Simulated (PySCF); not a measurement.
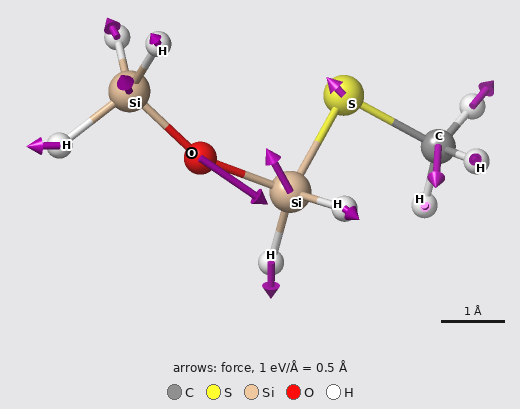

Starting geometry of CH$_{8}$OSSi$_{2}$ with the computed forces as purple arrows. A ball-and-stick model, seen from a free direction.

The start comes from GFN2-xTB. Its atoms were then displaced at random by about 0.01 Å.

All numbers below come from PBE0-D3(BJ)/def2-SVP geometry optimisation, gas phase (PySCF 2.14.0, density-fitted response routines). 

Question: What follows when this structure is relaxed?

Answer: It isn't relaxed: the largest force vector, on the O atom, is 2.77 eV/Å. The final displacements have little in common with the starting forces (cosine between the two patterns −0.09). After 37 geometry steps the energy has fallen by 42.7 kJ/mol. An H atom moves most after the best rigid fit: 2.05 Å. By element the largest moves are H 2.05 Å, S 1.32 Å, C 0.94 Å, Si 0.93 Å, O 0.53 Å. Some distances before and after: O–Si 1.599 → 1.665 Å, H–Si 1.429 → 1.489 Å, H–Si 1.450 → 1.493 Å, C–H 1.061 → 1.098 Å. Bond angles that change, for instance: Si–O–Si 156.2° → 136.5°, O–Si–H 100.9° → 107.6°, S–Si–H 110.3° → 104.7°. Among other motions, groups turn about S–Si by about 110°, O–Si by about 45°. The run took 3.8 min on 1 thread of Arm Neoverse V2 (shared host).
